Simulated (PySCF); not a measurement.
**One shape, several levels: triplet TlF**

We compute a comparison of 6 runs (U-wB97M-V/def2-TZVPPD, U-wB97X/def2-TZVPPD, UB2PLYP/def2-TZVPPD, UB3LYP/def2-TZVPPD, UM06-L/def2-TZVPPD, UPBE0/def2-TZVPPD) of triplet TlF. 

Program for the calculation: PySCF 2.14.0.

2 further runs of the same task are left out: 2 set aside as unsound or not needed.

**1. The structure to begin with**

The species is TlF (2 atoms), meant as a triplet with charge 0. As SMILES of the parent species, `[F][Tl]`. The bond length is the one measured for the parent species. That shape belongs to the parent species and isn't relaxed for this state.

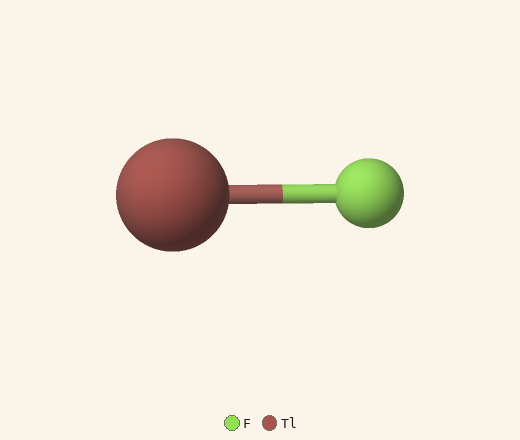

Viewed from a chosen angle; fluorine green, thallium brown.

**2. The energy at U-wB97M-V/def2-TZVPPD (core potential) (run 1)**

input.py reads:

```python
from pyscf import gto, dft

mol = gto.M(
    atom='''
F      0.000000     0.000000     0.000000
Tl     0.000000     0.000000     2.084438
''',
    max_memory=1860,
    verbose=4,
    charge=0,
    basis='def2-tzvppd',
    spin=2,
    ecp={'Tl': 'def2-svp'},
)

calc0 = dft.UKS(mol)
calc0.xc = 'wb97m-v'
calc0.conv_tol = 1e-10
calc0.grids.level = 5
calc0.nlcgrids.level = 1
calc0.kernel()
if not calc0.converged:
    calc0 = calc0.newton().run(calc0.mo_coeff, calc0.mo_occ)

etot = calc0.e_tot
print('E = %.10f Eh' % etot)
```

Command:

```bash
$ OMP_NUM_THREADS=1 python input.py
```

Standard output:

```text
PySCF version 2.14.0

[INPUT] num. atoms = 2
[INPUT] num. electrons = 30
[INPUT] charge = 0
[INPUT] spin (= nelec alpha-beta = 2S) = 2
[INPUT] symmetry False subgroup None
[INPUT] Mole.unit = angstrom
[INPUT] Symbol           X                Y                Z      unit          X                Y                Z       unit  Magmom
[INPUT]  1 F      0.000000000000   0.000000000000   0.000000000000 AA    0.000000000000   0.000000000000   0.000000000000 Bohr   0.0
[INPUT]  2 Tl     0.000000000000   0.000000000000   2.084438000000 AA    0.000000000000   0.000000000000   3.939016943636 Bohr   0.0

nuclear repulsion = 47.981514856225
number of shells = 32
number of NR pGTOs = 152
number of NR cGTOs = 96
basis = def2-tzvppd
ecp = {'Tl': 'def2-svp'}

[... 42 lines left out ...]
[... the frontier-level lines of each cycle are left out ...]
[... 3 lines left out ...]
[... 54 lines left out ...]
converged SCF energy = -272.188047269145  <S^2> = 2.0127265  2S+1 = 3.0084724
E = -272.1880472691 Eh
```

Wall time 56 s (1 thread of Arm Neoverse V1, shared host); peak memory 0.51 GiB.

**3. A single-point energy at U-wB97X/def2-TZVPPD (core potential) (run 2)**

input.py reads:

```python
from pyscf import gto, dft

system = gto.Mole()
system.atom = '''
F    0.000000   0.000000   0.000000
Tl   0.000000   0.000000   2.084438
'''
system.basis = 'def2-tzvppd'
system.ecp = {'Tl': 'def2-svp'}
system.verbose = 3
system.max_memory = 1860
system.spin = 2
system.build()

mf = dft.UKS(system, xc='wb97x')
mf.grids.level = 5
mf.conv_tol = 1e-10
mf.kernel()
if not mf.converged:
    mf = mf.newton().run(mf.mo_coeff, mf.mo_occ)

energy = mf.e_tot
print('Final energy', energy)
```

Command:

```bash
$ OMP_NUM_THREADS=1 python input.py
```

Standard output:

```text
WARN: HOMO -0.390619279428807 >= LUMO -0.789901168756373

converged SCF energy = -272.293662348592  <S^2> = 2.0120055  2S+1 = 3.007993
Final energy -272.29366234859236
```

Wall time 25 s (1 thread of Arm Neoverse V1, shared host); peak memory 0.46 GiB.

Run 3 isn't shown in full; the table further down has it.

**4. A single-point energy at UB3LYP/def2-TZVPPD (core potential) (run 4)**

input.py reads:

```python
from pyscf import gto, dft

mol = gto.M(
    atom='F 0.000000 0.000000 0.000000; Tl 0.000000 0.000000 2.084438',
    basis='def2-tzvppd',
    verbose=3,
    ecp={'Tl': 'def2-svp'},
    max_memory=1860,
    spin=2,
)

mf = dft.UKS(mol)
mf.xc = 'b3lyp'
mf.conv_tol = 1e-10
mf.grids.level = 5
mf.kernel()
if not mf.converged:
    mf = mf.newton().run(mf.mo_coeff, mf.mo_occ)

e_final = mf.e_tot
print('E(%s) = %.9f' % ('B3LYP', e_final))
```

Command:

```bash
$ OMP_NUM_THREADS=1 python input.py
```

Standard output:

```text
WARN: HOMO -0.45664254859893 >= LUMO -0.754937902085994

WARN: HOMO -0.0359273348628761 >= LUMO -0.135001683227706

WARN: HOMO -0.123094541860976 >= LUMO -0.230347705319712

WARN: HOMO -0.125947406633312 >= LUMO -0.266589316135832

WARN: HOMO -0.133956882809745 >= LUMO -0.256583116739979

WARN: HOMO -0.134117703920648 >= LUMO -0.256096392335522

WARN: HOMO -0.134409893740173 >= LUMO -0.256419546807276

WARN: HOMO -0.134489876422194 >= LUMO -0.256368264005641

WARN: HOMO -0.134487844766184 >= LUMO -0.256340609291723

WARN: HOMO -0.134498263487842 >= LUMO -0.25634753394403

WARN: HOMO -0.134500222332466 >= LUMO -0.256347629754728

WARN: HOMO -0.13450058834789 >= LUMO -0.256347885884036

WARN: HOMO -0.134500656058513 >= LUMO -0.256347859077628

converged SCF energy = -272.357847409679  <S^2> = 2.0074861  2S+1 = 3.0049866
E(B3LYP) = -272.357847410
```

It took 15 s on 1 thread of Arm Neoverse V1, shared host; peak memory 0.46 GiB.

Run 5 isn't shown in full; the table further down has it.

**5. A single-point energy at UPBE0/def2-TZVPPD (core potential) (run 6)**

run.py reads:

```python
from pyscf import gto, dft

mol = gto.M(
    atom=[
    ('F', (0.000000, 0.000000, 0.000000)),
    ('Tl', (0.000000, 0.000000, 2.084438)),
],
    spin=2,
    ecp={'Tl': 'def2-svp'},
    verbose=4,
    max_memory=1860,
    basis='def2-tzvppd',
)

myscf = dft.UKS(mol)
myscf.xc = 'pbe0'
myscf.conv_tol = 1e-10
myscf.grids.level = 5
myscf.kernel()
if not myscf.converged:
    myscf = myscf.newton().run(myscf.mo_coeff, myscf.mo_occ)

e_final = myscf.e_tot
print(f'total energy: {e_final:.8f} hartree')
```

Command:

```bash
$ OMP_NUM_THREADS=1 python run.py
```

Standard output:

```text
PySCF version 2.14.0

[INPUT] num. atoms = 2
[INPUT] num. electrons = 30
[INPUT] charge = 0
[INPUT] spin (= nelec alpha-beta = 2S) = 2
[INPUT] symmetry False subgroup None
[INPUT] Mole.unit = angstrom
[INPUT] Symbol           X                Y                Z      unit          X                Y                Z       unit  Magmom
[INPUT]  1 F      0.000000000000   0.000000000000   0.000000000000 AA    0.000000000000   0.000000000000   0.000000000000 Bohr   0.0
[INPUT]  2 Tl     0.000000000000   0.000000000000   2.084438000000 AA    0.000000000000   0.000000000000   3.939016943636 Bohr   0.0

nuclear repulsion = 47.981514856225
number of shells = 32
number of NR pGTOs = 152
number of NR cGTOs = 96
basis = def2-tzvppd
ecp = {'Tl': 'def2-svp'}

[... 31 lines left out ...]
[... the frontier-level lines of each cycle are left out ...]
[... 9 lines left out ...]
[... 11 lines left out ...]
[... 11 lines left out ...]
[... 11 lines left out ...]
[... 11 lines left out ...]
[... 1 line left out ...]
cycle= 10 E= -272.196822717117  delta_E= -2.71e-08  |g|= 2.63e-05  |ddm|= 0.000496


cycle= 11 E= -272.196822717774  delta_E= -6.57e-10  |g|= 8.91e-06  |ddm|= 7.47e-05


cycle= 12 E= -272.196822717819  delta_E= -4.47e-11  |g|= 7.88e-07  |ddm|= 1.65e-05


Extra cycle  E= -272.196822717819  delta_E= -2.84e-13  |g|= 5.38e-07  |ddm|= 1.43e-06
converged SCF energy = -272.196822717819  <S^2> = 2.010353  2S+1 = 3.0068941
total energy: -272.19682272 hartree
```

It took 15 s on 1 thread of Arm Neoverse V1, shared host; peak memory 0.46 GiB.

**6. All runs side by side**

```tsv
run	level	nlc grid	frozen core orbitals	energy (Eh)	dipole moment (D)	HOMO energy (eV)	⟨S²⟩	wall time
1	U-wB97M-V/def2-TZVPPD (core potential)	1	–	-272.188047	2.46	-5.79	2.013	56 s
2	U-wB97X/def2-TZVPPD (core potential)	–	–	-272.293662	2.31	-5.59	2.012	25 s
3	UB2PLYP/def2-TZVPPD (core potential)	–	5	-272.012932	2.23	-4.52	2.023	17 s
4	UB3LYP/def2-TZVPPD (core potential)	–	–	-272.357847	2.11	-3.66	2.007	15 s
5	UM06-L/def2-TZVPPD (core potential)	–	–	-272.381217	1.87	-2.73	2.006	32 s
6	UPBE0/def2-TZVPPD (core potential)	–	–	-272.196823	2.18	-3.89	2.010	15 s
```

**7. Results**

| quantity | value |
| --- | --- |
| run 6: total energy | -272.19682 Eh |
| run 6: dipole moment | 2.18 D |
| run 6: HOMO energy (highest over α and β) | -3.89 eV |
| run 6: ⟨S²⟩ | 2.010 |

The dipole moment (its size) runs from 1.87 D (UM06-L/def2-TZVPPD) to 2.46 D (U-wB97M-V/def2-TZVPPD). Totals of different functionals can't be ranked against each other. All runs together took 2.7 min, the longest 56 s.

Huber and Herzberg's tables give the ground state of this molecule as 1Σ+; the runs here treat another spin state.
